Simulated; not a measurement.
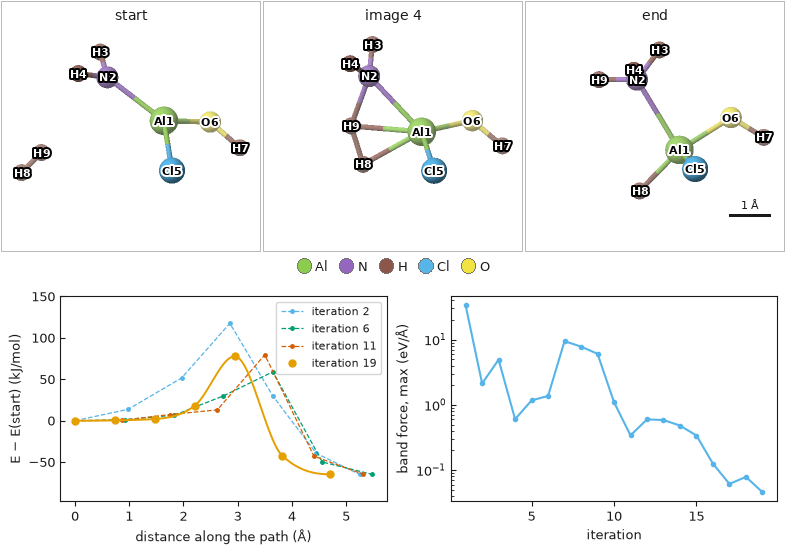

A search for the minimum-energy path of AlNH5OCl, made up at the start of AlNH3OCl and H2 by the nudged elastic band. Images are numbered from 0 (start) to 6 (end). The plot follows the band through its iterations. A ball-and-stick model, seen at a tilt.

Level of theory: RKS BLYP-D4/6-31G* in the program. Set-up: 5 movable images; climbing image; force threshold 0.05 eV/Å; iteration limit 60; starting path through a guess of the saddle point.

Q: How did the profile develop, and is the result final?

A: The result is final at these settings. The band converged in 19 iterations. The largest component of the band force went from 33 to 0.046 eV/Å. The climbing image converged on the top of the path. Its vibrational analysis gives one imaginary mode (1175i cm⁻¹), as a transition state must have. The first iteration put the highest image at 460.2 kJ/mol. The energy climbs by 77.7 kJ/mol to image 4 and then falls by 142.4 kJ/mol, so the end point sits at −64.7 kJ/mol.

Limits of the set-up: the start holds two separate molecules, 2.7 Å apart at their closest, whose relative position is a soft coordinate.

The run took 4.3 min on 1 thread of Arm Neoverse V1, on a shared host, peak memory 0.12 GiB.
